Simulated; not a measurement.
# How the atoms of PtSe₂ vibrate

A single layer of PtSe₂ with a hexagonal cell, 2.9 Å from its lowest to its highest nuclei; a = 3.636 Å in the plane. Drawn are three of the zone-centre modes. The arrows give direction and relative size of each atom's displacement. Modes computed with PBE by linear response (a plane-wave cutoff of 420 eV and 15 × 15 × 1 k-points).

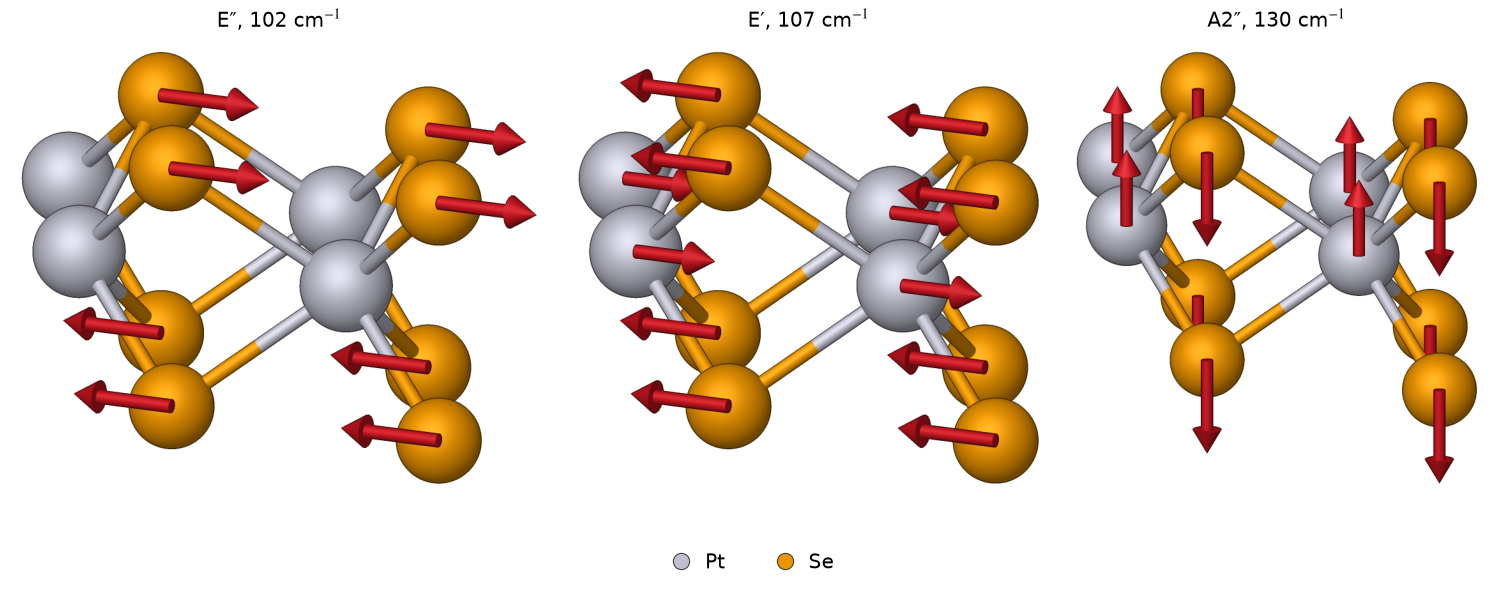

The E″ mode at 102 cm⁻¹ is twofold, so the motion can also point elsewhere; in it only Se atoms move. The E′ mode at 107 cm⁻¹ is twofold, so the motion can also point elsewhere; in it Se has 55 % of the kinetic energy. The A2″ mode at 130 cm⁻¹: Se has 55 % of the kinetic energy.

Cost of the run (DFPT phonons, PBE, PtSe2, 3 atoms, k-mesh 15×15×1, cutoff 420 eV): 3.4 min of wall time on 4 threads of Arm Neoverse V1, shared host.
